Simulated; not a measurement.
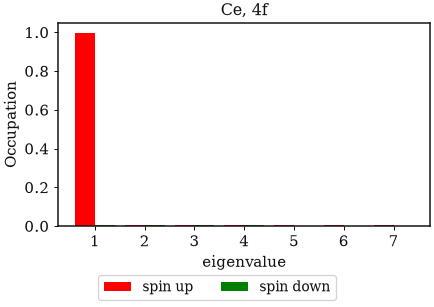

Eigenvalues of the local occupation matrix of the f shell (Löwdin-orthogonalised atomic projectors).

Calculation on CeAg, space group Pm-3m, 2 atoms in the cell, CsCl type.

DFT PBE+U, scalar-relativistic, plane waves, PAW, Ueff = 5 eV on Ce f, spin-polarised, 8×8×8 k mesh, 420 eV cutoff.

### What configuration do these occupations show?

Counting eigenvalues over 0.6 as filled, Ce has 1 filled f state (f¹), 1 up and 0 down; the eigenvalues sum to 1.0.

The run may have settled in a state above the lowest, so this need not be the ground state.

Run time: the PBE+U single point behind this (2 atoms in its input) needed 3.6 s (wall time) on 4 threads of Arm Neoverse V2, with a peak memory of 0.54 GiB. The host was shared, so the time is rough. The program was a development build.
